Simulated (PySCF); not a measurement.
**EPR calculation of CH7F3OPSi2**

System: CH7F3OPSi2, multiplicity 2.
Method: UKS BHandHLYP, pcH-1 on C F H O P Si, non-relativistic, mean-field spin-orbit, GIAO (PySCF 2.14.0).

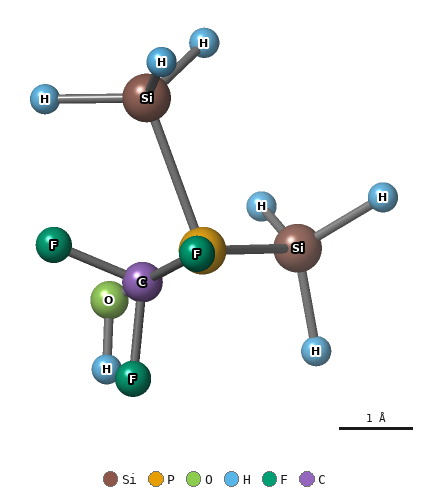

Figure 1. The input geometry (ball-and-stick view, seen at a tilt). Bond lengths as drawn: C–F 1.34 to 1.35 Å, C–P 2.05 Å, H–O 0.96 Å, H–Si 1.46 Å, O–P 1.64 Å and P–Si 2.26 to 2.40 Å.

### Input file
```
{"job": {"kind": "epr", "basis": "pcH-1", "xc": "BHandHLYP"}, "charge": 0, "multiplicity": 2, "parts": [{"atoms": "0-10", "charge": 0, "multiplicity": 1}, {"atoms": "11-14", "charge": 0, "multiplicity": 2}]}
Si     0.199228     1.903624     0.106758
P     -0.882605     0.382560     1.378715
Si     0.560633    -1.535225     1.239530
O     -1.912384    -0.194000     0.235981
H      0.257192     3.165147     0.841536
H     -0.520106     2.025658    -1.156393
H      1.544844     1.361482    -0.096756
H      1.627100    -1.122375     2.145788
H     -0.288675    -2.567173     1.835789
H      1.096493    -2.013194    -0.036375
H     -2.673789    -0.664884     0.593077
F     -2.684966     2.600716     0.927478
C     -2.280525     1.783319     1.921604
F     -3.382630     1.130031     2.350452
F     -1.874811     2.571470     2.926616
```

The first line tells a small driver script what to run in PySCF; the rest is the geometry in Å.

Run as:
```bash
OMP_NUM_THREADS=1 python <driver script> task.json out
```

### Log
```
UKS, coarse grid
  cycle   1  E = -1336.92250903  |g| = 7.77e-01
  cycle   2  E = -1336.83881741  |g| = 9.68e-01
  cycle   3  E = -1337.13871583  |g| = 4.85e-02
  cycle   4  E = -1337.13999096  |g| = 2.76e-02
  cycle   5  E = -1337.14033594  |g| = 1.05e-02
  cycle   6  E = -1337.14040744  |g| = 3.32e-03
  cycle   7  E = -1337.14042686  |g| = 1.36e-03
  cycle   8  E = -1337.14042995  |g| = 5.60e-04
UKS, final grid
  cycle   1  E = -1337.14048987  |g| = 3.64e-04
  cycle   2  E = -1337.14049008  |g| = 2.74e-04
  cycle   3  E = -1337.14049015  |g| = 1.30e-04
  cycle   4  E = -1337.14049021  |g| = 7.54e-05
  cycle   5  E = -1337.14049022  |g| = 9.59e-06
E = -1337.14049022 Eh   <S^2> = 0.7636 (exact 0.7500)
g shifts (ppm)      1          2          3
  rmc          -202       -202       -202
  gc             77         48         77
  oz_so        -247        568       3710
  total        -372        413       3585
hyperfine (MHz)  atom isotope    a_iso     a_fc   dipolar eigenvalues
    0  29Si      15.09      15.11     -2.22     -1.00      3.22
    1   31P     909.14     910.31   -169.78    -43.73    213.51
    2  29Si    -353.61    -354.13    -85.05     39.95     45.10
    3   17O     -34.24     -34.22     -5.48     -0.21      5.68
    4    1H      10.49      10.49     -1.73     -1.12      2.84
    5    1H       2.87       2.87     -1.56     -0.47      2.03
    6    1H      -2.08      -2.08     -2.24     -0.95      3.20
    7    1H      -9.35      -9.35     -4.94     -1.51      6.45
    8    1H      -6.82      -6.83     -4.74     -1.37      6.12
    9    1H      76.88      76.87     -5.37      0.44      4.93
   10    1H      10.88      10.88     -3.40      0.33      3.07
   11   19F     192.77     192.34    -87.83    -81.14    168.97
   12   13C     394.23     394.26    -25.03    -23.60     48.63
   13   19F      45.33      45.16    -38.93    -34.80     73.73
   14   19F       5.39       5.26    -22.87    -17.57     40.44

== part 2 alone, relaxed ==
UKS, coarse grid
  cycle   1  E = -337.31564564  |g| = 5.93e-01
  cycle   2  E = -337.30888456  |g| = 6.73e-01
  cycle   3  E = -337.44154193  |g| = 4.33e-02
  cycle   4  E = -337.44235928  |g| = 1.40e-02
  cycle   5  E = -337.44251413  |g| = 3.12e-03
  cycle   6  E = -337.44252921  |g| = 1.03e-03
  cycle   7  E = -337.44253068  |g| = 2.92e-04
UKS, final grid
  cycle   1  E = -337.44257915  |g| = 1.65e-04
  cycle   2  E = -337.44257917  |g| = 1.31e-04
  cycle   3  E = -337.44257918  |g| = 5.17e-05
  cycle   4  E = -337.44257918  |g| = 7.54e-06
internal stability: stable
E = -337.44257918 Eh   <S^2> = 0.7525 (exact 0.7500)
g shifts (ppm)      1          2          3
  rmc          -292       -292       -292
  gc             23         51         51
  oz_so        -363       1968       1969
  total        -632       1727       1728
hyperfine (MHz)  atom isotope    a_iso     a_fc   dipolar eigenvalues
    0   19F     416.40     416.40   -220.17   -199.72    419.88
    1   13C     771.39     771.39    -75.11    -75.10    150.21
    2   19F     416.19     416.19   -220.12   -199.66    419.78
    3   19F     415.91     415.91   -220.05   -199.59    419.64
```

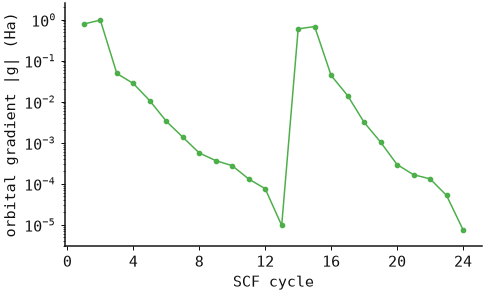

Figure 2. Convergence of the self-consistent field: orbital gradient |g| against the SCF cycle. All cycles printed in the log are drawn one after another.

### Results in brief

```csv
quantity,value
outcome,converged
total energy,−1337.140490 hartree
⟨S²⟩,0.764
isotropic g,2.0035
hardware,"1 CPU thread, shared host"
wall time,4.8 min
peak memory,1.1 GiB
```

Hardware: one thread of Intel Xeon at 2.5 GHz. The machine was shared with other jobs.
